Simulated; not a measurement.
```xyz
12
charge 1, multiplicity 2
C    -0.8327   -1.0963   -0.1268
C     0.3250   -1.1899    0.6348
C     1.1624   -0.0894    0.7634
C     0.8421    1.1047    0.1305
C    -0.3157    1.1983   -0.6309
C    -1.1531    0.0978   -0.7595
H    -1.4853   -1.9541   -0.2271
H     0.5746   -2.1205    1.1280
H     2.0646   -0.1623    1.3570
H     1.4949    1.9623    0.2307
H    -0.5653    2.1289   -1.1240
H    -2.0554    0.1708   -1.3529
```

Geometry: a fixed input geometry, not necessarily a minimum.

Describe the molecule in this file.

Formula C₆H₆⁺. It is an open-shell species. All atoms lie on one plane. Coordination: 6 C trigonal planar.

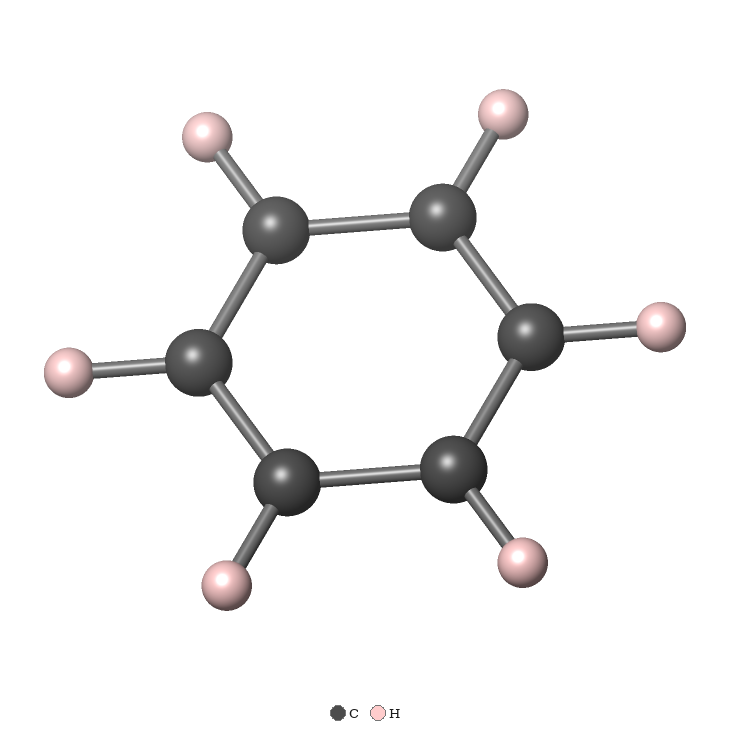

Source: calculation with the program.
